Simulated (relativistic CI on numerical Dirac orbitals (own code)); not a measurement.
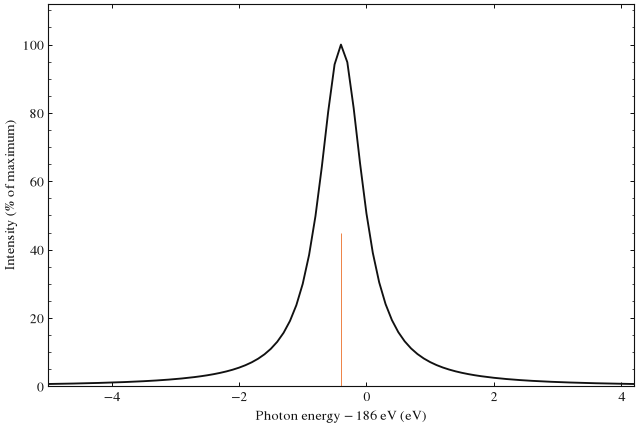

N₄,₅ X-ray absorption of Yb³⁺, [Xe] 4f¹³, in a field of Oh symmetry with B40 = −2,670, B60 = 200 cm⁻¹ (Wybourne parameters). Sticks are the strongest transitions, on a scale of their own. Multiplet model: relativistic Dirac–Coulomb–Breit theory, one configuration a step, Slater integrals scaled by 0.7, 10 K, Voigt broadening (Lorentzian 0.75 eV, Gaussian 0.2 eV full widths), computed with a radial Dirac CI code.

Give the peaks, the centroid and the ground-state spin.

Answer. The main maxima lie at 185.6 eV (100), heights in % of the largest; the centroid is at 185.6 eV. The ground state has S = 0.50.

Note: free-ion energies, so absolute edge positions are off by a few eV from solids; core and valence shell share one n, so the strongest features autoionise and are far broader and can lie several eV off in experiment.
